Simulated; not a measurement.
**Quasiparticle gap of GaN (honeycomb bilayer)**

Aim: the quasiparticle gap of GaN (honeycomb bilayer), starting from PBE.

Method: PBE, then G0W0 on it, plane waves, PAW.

### 1. Starting point

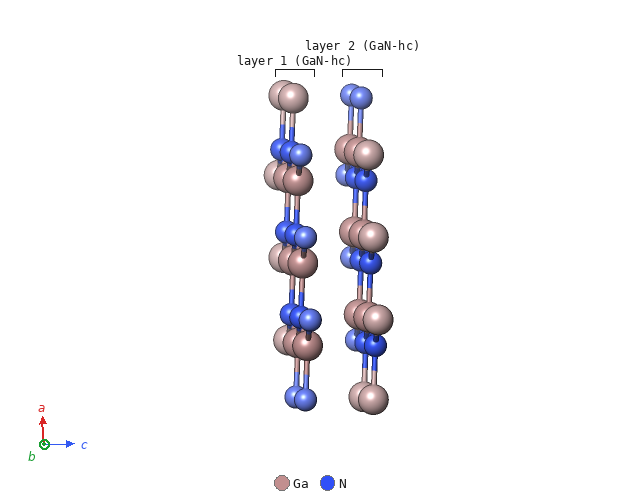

The cell as given, from the side, with the c axis across the page (gallium pink, nitrogen blue). 3×2×1 cells are drawn. Some periodic images of atoms are drawn too.

The cell holds 4 atoms: 2 Ga and 2 N. Cell: a = 3.267 Å, b = 3.267 Å, c = 28.100 Å, α = 90.0°, β = 90.0°, γ = 120.0°. Regions: layer 1 (GaN-hc), 2 atoms (1 Ga and 1 N); layer 2 (GaN-hc), 2 atoms (1 Ga and 1 N). Vacuum lies along c.

The structure was relaxed with PBE-D3(BJ). The runs that relaxed it are not among those shown. The Coulomb interaction is cut off across the vacuum.

### 2. The PBE band structure

Levels along a band path, at the cheap level, show where the edges lie and whether the meshes to come will hold them.

This step: DFT, PBE, plane waves, PAW; PAW set soft_1.

Input file input.yaml:

```yaml
crystal:
  lattice:
    - [3.2666679666, 0.0, 0.0]
    - [-1.6333339833, 2.8290174448, 0.0]
    - [0.0, 0.0, 28.1]
  atoms:
    - { symbol: Ga, position: [0.3333333333, 0.6666666667, 0.4589579169] }
    - { symbol: "N", position: [0.6666666667, 0.3333333333, 0.4564219099] }
    - { symbol: Ga, position: [0.6666666667, 0.3333333333, 0.5410420831] }
    - { symbol: "N", position: [0.3333333333, 0.6666666667, 0.5435780901] }
  periodic: [true, true, false]
kpoints:
  mp_grid: { grid: [6, 6, 1] }
  band_path:
    path:
      - [0, 0, 0]
      - [0.5, 0, 0]
      - [0.3333333333333, 0.3333333333333, 0]
      - [0, 0, 0]
    npoints: 10
hamiltonian:
  xc: pbe
  pseudopotentials: { kind: paw, paw: { folder: soft_1 } }
scf:
  occupations: { method: fermi_dirac, width: 0.02 }
  n_extra_bands: 5
output:
  eigenvalues: true
  write_density: true
  write_potential: true
  elf: true
  volumetric_format: npy
```

Started as:

```bash
$ dft run input.yaml --threads 4 --pin off --max-ram 17510MiB --backend cpu --events-out ev --progress --plain --runs-dir out
```

Numbers of over 12 decimals in the logs are rounded to 6 here.

Log:

```text
scf.n_extra_bands = 5 over 18 filled bands (N_el = 36.0): the run solves 23 bands
Engine: dft, aarch64-unknown-linux-gnu
Pseudopotentials: kind: paw
Pseudopotential: Ga, paw, valence charge 13, recommended cutoff 420 eV (normal), soft_1/Ga.paw
Pseudopotential: N, paw, valence charge 5, recommended cutoff 420 eV (normal), soft_1/N.paw
Functional definition: PBE
  parameter kappa = 0.804
  parameter beta = 0.066725
  exchange = pbe_x(kappa = kappa, mu = beta*pi^2/3)
  correlation = pbe_c(beta = beta)
Crystal: 4 atoms, lattice volume = 259.685 Å³
Basis set: ecut = 420 eV, 5169 PW (Γ)
Bands: 23, of which v1, the nominal top of the filled ones, is band 18 counted from 1 (17 counted from 0)
Symmetry: 12 space group operations
Space group: P-3m1 (ITA 164), of the structure as read, at distance tolerance 6.4e-5 Å
k-points: 7 of 36
Non-local potential: Ga, projectors of the file, l = 0: 2, l = 1: 2, l = 2: 3, l = 3: 1
Non-local potential: N, projectors of the file, l = 0: 2, l = 1: 2, l = 2: 1
PAW form: soft (Blöchl's): semilocal exchange-correlation on the pseudo side does not see the compensation charge
PAW one-centre angular grid: Ga, 590 points (default); XC on 64 Gauss nodes
PAW one-centre angular grid: N, 110 points (default); XC on 64 Gauss nodes
Initial density: superposition of atomic densities (neutral atoms: chi_scale 0, normalization atom)
Initial wavefunctions: pseudopotential atomic-orbital guess
Functional: x = pbe(κ = 0.804, μ = 0.219515), c = pbe(β = 0.066725)
SCF iter   1: F=—  HF=-8339.372222 eV  |F-HF|=—  |Δ(HF+E_count)|=         —  Δρ=7.25e-2  dr2=1.67e1  ethr=3.10e-3  ⟨swp⟩=10.1  Hψ=1036  notcnv=0
preconditioner: auto → none  [insulator: Δε(μ)=3.920 eV  Ē_g=15.917 eV  σ=0.020 eV  W_gap=1.00  n_scr=16 (ndim 8)  ℏωp=13.8 eV  f_vac=0.756  D(μ)=0.00/eV (n_scr^D=0)  ε∞_Penn≈1.8]
SCF iter   2: F=—  HF=-8336.012646 eV  |F-HF|=—  |Δ(HF+E_count)|=    3.36e0  Δρ=4.93e-2  dr2=5.14e0  ethr=3.10e-3  ⟨swp⟩=4.3  Hψ=473  notcnv=0  defer=7
SCF iter   3: F=—  HF=-8334.674036 eV  |F-HF|=—  |Δ(HF+E_count)|=    1.34e0  Δρ=1.19e-2  dr2=1.96e-1  ethr=3.10e-3  ⟨swp⟩=3.4  Hψ=426  notcnv=0  defer=7
SCF iter   4: F=—  HF=-8334.710955 eV  |F-HF|=—  |Δ(HF+E_count)|=   3.69e-2  Δρ=4.20e-3  dr2=1.51e-1  ethr=5.44e-4  ⟨swp⟩=5.3  Hψ=472  notcnv=0  defer=7
SCF iter   5: F=—  HF=-8334.661860 eV  |F-HF|=—  |Δ(HF+E_count)|=   4.91e-2  Δρ=1.25e-3  dr2=7.23e-3  ethr=4.19e-4  ⟨swp⟩=4.6  Hψ=404  notcnv=0  defer=7
SCF iter   6: F=—  HF=-8334.659772 eV  |F-HF|=—  |Δ(HF+E_count)|=   2.09e-3  Δρ=3.93e-4  dr2=4.12e-4  ethr=2.01e-5  ⟨swp⟩=3.7  Hψ=406  notcnv=0  defer=7
SCF iter   7: F=—  HF=-8334.659851 eV  |F-HF|=—  |Δ(HF+E_count)|=   7.82e-5  Δρ=3.42e-4  dr2=5.97e-4  ethr=1.14e-6  ⟨swp⟩=3.6  Hψ=410  notcnv=0  defer=7
SCF iter   8: F=—  HF=-8334.659624 eV  |F-HF|=—  |Δ(HF+E_count)|=   2.26e-4  Δρ=4.75e-5  dr2=5.72e-6  ethr=1.14e-6  ⟨swp⟩=2.9  Hψ=317  notcnv=0  defer=7
SCF iter   9: F=—  HF=-8334.659627 eV  |F-HF|=—  |Δ(HF+E_count)|=   2.27e-6  Δρ=8.25e-6  dr2=2.60e-7  ethr=1.59e-8  ⟨swp⟩=3.0  Hψ=348  notcnv=0  defer=7
SCF iter  10: F=-8334.659626 eV  HF=-8334.659626 eV  |F-HF|=1.89e-9  |Δ(HF+E_count)|=   1.20e-7  Δρ=7.21e-7  dr2=1.37e-9  ethr=2.78e-10  ⟨swp⟩=15.6  Hψ=862  notcnv=0
SCF 1 converged in 10 iterations: F = -8334.659626 eV  dr2 = 1.37e-9
  greatest PAW one-centre occupation: 0.995 electrons in one spin orbital (limit 2), on the Ga atom at site 2 (counted from 0), in its partial waves of l = 2
NSCF: frozen V_eff on 31 k-points
WARN: The output density's exchange-correlation potential varies sharply where the density is thin. Do not read a vacuum level from v_tot or v_xc, or from such a field of the output density. On a cell that repeats whose density bears no net charge and no dipole along the vacuum's axis use v_es (v_loc + v_h of the components); under efield.dipole_correction with no amplitude use v_es + v_field, which holds any externa [...]
SCF converged after 10 iterations
Free energy (F): -8334.659626 eV
Harris-Foulkes:  -8334.659626 eV  (|F-HF|=1.89e-9)
Internal energy: -8334.659626 eV  (E = F + TS)
E sigma→0 (E₀):  -8334.659626 eV
Fermi energy:    -4.322488 eV
--- Per-component energies (eV) ---
  E_band       = -547.222776
  E_kinetic    = 478.836375
  E_local      = -73914.252273  (includes V_loc(G=0)·N_el)
  E_nonlocal   = -110.378029
  E_hartree    = 37063.746312
  E_xc         = -243.336325
  E_vxc        = -259.950907  (∫ρ·V_xc dr)
  E_paw        = -4247.383719  (= ΣΔE_a)
  E_vpaw       = -868.970929  (= ΣTr[D̂ρ^β])
  E_aug_tail   = 0.001391  (compensation charges beyond the density's cutoff)
  E_ewald      = 32638.106641
  E_smearing   = -0.000000  (= −TS)
  E_closure    = 0.000000  (closes the sum)
  Σ components = -8334.659626   (vs F -8334.659626, Δ=0.00e0)
--- Band table (eV; the first three rows and the last of 7) ---
  k-point 0: bands = [... 14 lower, -6.2516, -6.2516, -5.6725, -5.6725, -3.2904, -1.6960 (-1.6960°), -0.5524 (-0.5553°), -0.2365, ... 1 higher]
  k-point 1: bands = [... 14 lower, -7.3362, -6.7954, -6.0793, -5.7244, -1.9285, -1.0085 (-1.0085°), 0.0929 (0.0891°), 0.3227, ... 1 higher]
  k-point 2: bands = [... 14 lower, -7.8029, -7.6976, -6.8246, -5.4283, -0.9581, -0.4908, 0.4890 (0.4890°), 1.4898, ... 1 higher]
  k-point 6: bands = [... 14 lower, -10.3622, -9.0110, -6.0216, -6.0216, 0.6992, 0.6992, 2.4330, 2.5477, ... 1 higher]
  ° read free of the cell's end (the report's vacuum.weakly_bound_levels)
```

Run time: 3.4 s. Hardware: 4 threads of Arm Neoverse N1, shared host; peak memory 0.52 GiB; 13 s of CPU time.

The column dr2 measures how far the density is from self-consistency, as an energy; F and HF (Harris–Foulkes) agree once it is small.

This step gave:

* filled bands: 18
* gap: 2.041 eV
* valence top at: k = (0.200, 0.200, 0.000)
* conduction bottom at: Γ
* least direct gap: 2.382 eV
* cell height: 28.1 Å
* thickness between outer atoms: 2.449 Å
* ionisation potential (top face): 5.331 eV
* electron affinity (top face): 3.290 eV

The gap is indirect, with the least direct gap 0.34 eV higher.

The electronic bands at the labelled points (eV, zero at the top of the highest nominally filled band):

| point | band 15 | band 16 | band 17 | band 18 | band 19 | band 20 | band 21 | band 22 |
| --- | --- | --- | --- | --- | --- | --- | --- | --- |
| Γ | -0.92 | -0.92 | -0.34 | -0.34 | 2.04 | 3.64 | 4.78 | 5.09 |
| M | -2.76 | -1.84 | -1.63 | -0.28 | 4.04 | 5.33 | 6.26 | 6.30 |
| K | -5.03 | -3.68 | -0.69 | -0.69 | 6.03 | 6.03 | 7.76 | 7.88 |
| Γ | -0.92 | -0.92 | -0.34 | -0.34 | 2.04 | 3.64 | 4.78 | 5.09 |

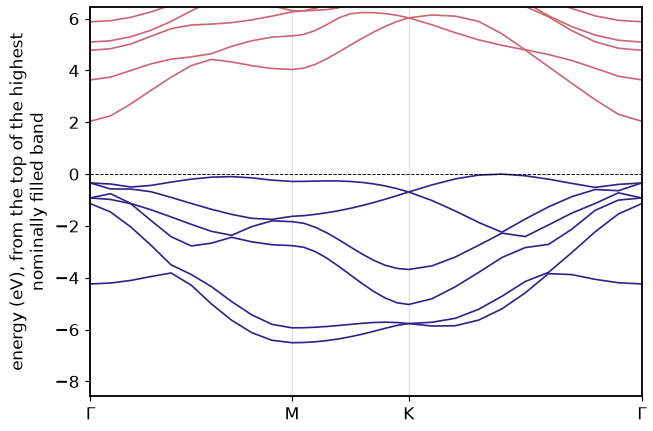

Electronic bands along the path; lines of filled and empty bands in two colours.

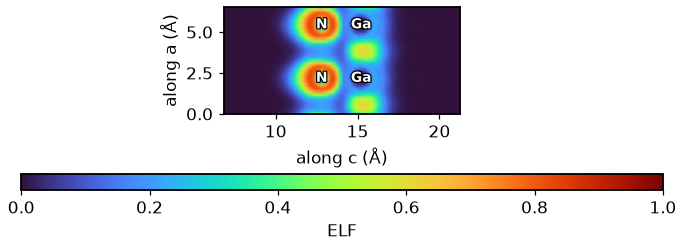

ELF in the ca plane at fractional y = 0.333, with atoms of N and Ga within 0.2 Å of it. It is the smooth field of the valence electrons, not physical close to the nuclei. The far vacuum is left out of the map.

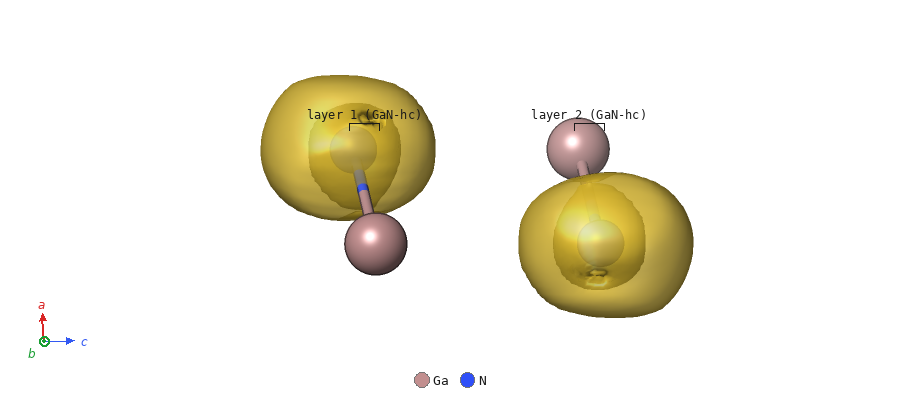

Surface of ELF = 0.76.

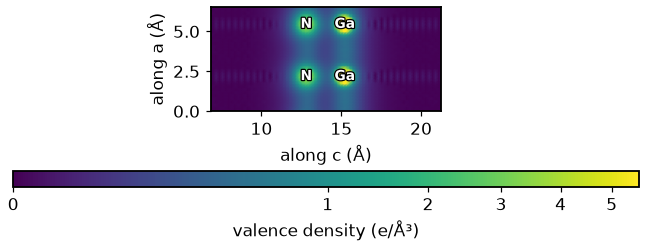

Valence density in the ca plane at fractional y = 0.333, with atoms of N and Ga within 0.2 Å of it. It is the smooth field of the valence electrons, not physical close to the nuclei. The colour scale is stretched toward low values. The far vacuum is left out of the map.

### 3. One-shot GW

G0W0 replaces the xc potential by the self-energy, built once from these orbitals. Only a window of levels is corrected, while the sums run over the empty bands that the input names. This step takes PAW set soft_1 files.

This step: G0W0 on PBE, plane waves, PAW; PAW set soft_1.

input.yaml, the sections that differ from step 2:

```yaml
kpoints:
  mp_grid: { grid: [6, 6, 1] }
scf:
  occupations: { method: fixed }
  convergence: { dr2_threshold: 1.0e-10 }
gw:
  n_empty_bands: 383
  ecut_chi: 75.0
  qp_bands: [v2, c2]
  qp_kpoints: band_edges
  screening: { model: contour_deformation }
# crystal, hamiltonian: as in step 2
# output: removed
```

Log:

```text
[...]
Crystal: 4 atoms, lattice volume = 259.685 Å³
Basis set: ecut = 420 eV, 5169 PW (Γ)
Bands: 22, of which v1, the nominal top of the filled ones, is band 18 counted from 1 (17 counted from 0)
Symmetry: 12 space group operations
[...]
k-points: 7 of 36
[...]
SCF iter   1: F=—  HF=-8339.372362 eV  |F-HF|=—  |Δ(HF+E_count)|=         —  Δρ=7.25e-2  dr2=1.67e1  ethr=3.10e-3  ⟨swp⟩=6.0  Hψ=762  notcnv=0  defer=12
[...]
SCF iter  13: F=-8334.659626 eV  HF=-8334.659626 eV  |F-HF|=1.82e-11  |Δ(HF+E_count)|=  2.00e-11  Δρ=7.72e-8  dr2=1.45e-11  ethr=1.00e-12  ⟨swp⟩=10.0  Hψ=776  notcnv=0
SCF 1 converged in 13 iterations: F = -8334.659626 eV  dr2 = 1.45e-11
[...]
NSCF: frozen V_eff on 7 k-points
G₀W₀ screening: q 1/7
[... further progress lines ...]
SCF converged after 13 iterations
Free energy (F): -8334.659626 eV
[...]
Internal energy: -8334.659626 eV  (E = F + TS)
E sigma→0 (E₀):  -8334.659626 eV
Fermi energy:    -5.394666 eV
[...]
--- Band table (eV; the first three rows and the last of 7) ---
  k-point 0: bands = [... 14 lower, -6.2516, -6.2516, -5.6725, -5.6725, -3.2904, -1.6960 (-1.6960°), -0.5524, -0.2365]
  k-point 1: bands = [... 14 lower, -7.3363, -6.7954, -6.0793, -5.7244, -1.9285, -1.0085 (-1.0085°), 0.0929, 0.3227]
  k-point 2: bands = [... 14 lower, -7.8029, -7.6976, -6.8246, -5.4283, -0.9581, -0.4908, 0.4890, 1.4898]
  k-point 6: bands = [... 14 lower, -10.3622, -9.0110, -6.0216, -6.0216, 0.6992, 0.6992, 2.4331, 2.5477]
  ° read free of the cell's end (the report's vacuum.weakly_bound_levels)
--- G₀W₀: contour deformation, 6 samples at zero and on the imaginary axis and 2 off it, 36 q-points, 383 empty bands' worth ---
  eigenvalues of the whole cell's RPA ε∞ on this k-mesh (on a slab, of 1 + 4πα/V) = 1.1558, 2.1101, 2.1101; static W/v taken at q = 0 is 0.638529
  bands read: the sum over 401 bands ends inside a degenerate multiplet in 1 slot, whose members it reads at an even weight; the widest, k=0: bands 401 to 402 (counted from 1) at 1/2 each
  gw.qp_kpoints: band_edges: 7 of 7 stored k-points solved, in 1 pass; an edge of the gap read off the rows below is read off those points alone
    ik  band        ε_KS         Σx   Σc(E_QP)       V_xc       Z   E_QP_lin       E_QP  E_QP is
     0    17     -5.6725   -24.1480     2.9837   -20.4514  0.7591    -6.3967    -6.3853  root
     0    18     -5.6725   -24.1480     2.9837   -20.4514  0.7591    -6.3967    -6.3853  root
     0    19     -3.2904    -9.8368    -2.9932   -13.7728  0.8024    -2.3289    -2.3476  root
     0    20     -1.6960   -11.1663    -3.2834   -15.7317  0.7817    -0.3687    -0.4140  root
     1    17     -6.0793   -23.5364     3.0573   -19.7427  0.7566    -6.8283    -6.8155  root
     1    18     -5.7244   -20.5003     3.0175   -16.7167  0.7491    -6.5057    -6.4904  root
     1    19     -1.9285    -9.6816    -2.9603   -13.6319  0.7962    -0.9156    -0.9386  root
     1    20     -1.0085    -8.2771    -2.9766   -12.3024  0.7945     0.0697     0.0402  root
     2    17     -6.8246   -22.5097     3.2128   -18.5304  0.7508    -7.6061    -7.5911  root
     2    18     -5.4283   -21.2436     3.1270   -17.4011  0.7459    -6.1566    -6.1436  root
     2    19     -0.9581    -7.5725    -3.4506   -11.9189  0.7998    -0.0427    -0.0623  root
     2    20     -0.4908    -8.8947    -3.5779   -13.5409  0.7898     0.6087     0.5774  root
     3    17     -6.9608   -20.4628     3.3808   -16.2071  0.7340    -7.8589    -7.8357  root
     3    18     -5.6145   -21.4799     3.2126   -17.5110  0.7440    -6.3860    -6.3709  root
     3    19     -1.2940    -7.9349    -3.6056   -12.3782  0.8034    -0.4402    -0.4564  root
     3    20      0.0034    -9.6269    -3.8946   -14.6546  0.7866     1.1716     1.1365  root
     4    17     -7.0664   -22.2829     3.2208   -18.2458  0.7495    -7.9006    -7.8827  root
     4    18     -5.3947   -21.1273     3.0940   -17.3254  0.7470    -6.1150    -6.1025  root
     4    19     -0.5401    -8.3012    -3.2400   -12.5616  0.7921     0.5089     0.4803  root
     4    20     -0.5339    -6.0099    -3.0743    -9.9115  0.8036     0.3099     0.2934  root
     5    17     -6.9551   -20.3947     3.3523   -16.1569  0.7352    -7.8632    -7.8406  root
     5    18     -5.4672   -21.6405     3.1929   -17.7360  0.7444    -6.1915    -6.1787  root
     5    19     -0.3426    -6.8211    -3.5926   -11.2526  0.7970     0.5133     0.4964  root
     5    20      0.6983    -7.7933    -3.7640   -12.6177  0.7736     1.7922     1.7587  root
     6    17     -6.0216   -21.1646     3.2305   -17.1519  0.7421    -6.8205    -6.8038  root
     6    18     -6.0216   -21.1646     3.2305   -17.1519  0.7421    -6.8205    -6.8038  root
     6    19      0.6992    -6.7949    -3.8399   -11.5711  0.7809     1.6606     1.6355  root
     6    20      0.6992    -6.7949    -3.8399   -11.5711  0.7809     1.6606     1.6355  root
```

It took 2.3 min on 4 threads; peak memory 1.9 GiB.

Numbers from this step:

```yaml
bands_summed: 401
plane_waves_in_the_screening_matrix: 363
q_points_in_the_mesh: 36
g0w0_gap_on_the_mesh: 3.755 eV
k_of_the_valence_top: 0.1667, 0.1667, 0
k_of_the_conduction_bottom: 0, 0, 0
starting_gap_on_the_mesh: 2.104 eV
z_at_the_valence_top: 0.7470
z_at_the_conduction_bottom: 0.8024
least_direct_g0w0_gap_on_the_computed_points: 4.038 eV
```

The gap on the mesh goes from 2.10 eV to 3.75 eV, a correction of +1.65 eV. Between the two edge states, bare exchange in place of the xc potential would open the gap by 7.74 eV, and correlation takes back 6.09 eV. The start differs from the 2.04 eV found before because this mesh misses an edge.

(Continued in part 2 of 2.)

[Paths, hosts, dates, memory and timing lines, banners, echoed tables and standing remarks are left out of the program output.]

[Logs are printed without paths, hosts, clocks, repeated set-up lines and the standing remarks that a program may print on its own settings, such as how far it seeks lower states.]

[Runs of the session that timed out or met a known fault of the program may be left out.]

[Cells called generated may have been cut or substituted from an entry of the Crystallography Open Database or the Materials Project.]

[Hosts, paths, dates, database ids (printed as entryN), source tags and the programs' standing remarks are cut or masked in the printed files.]
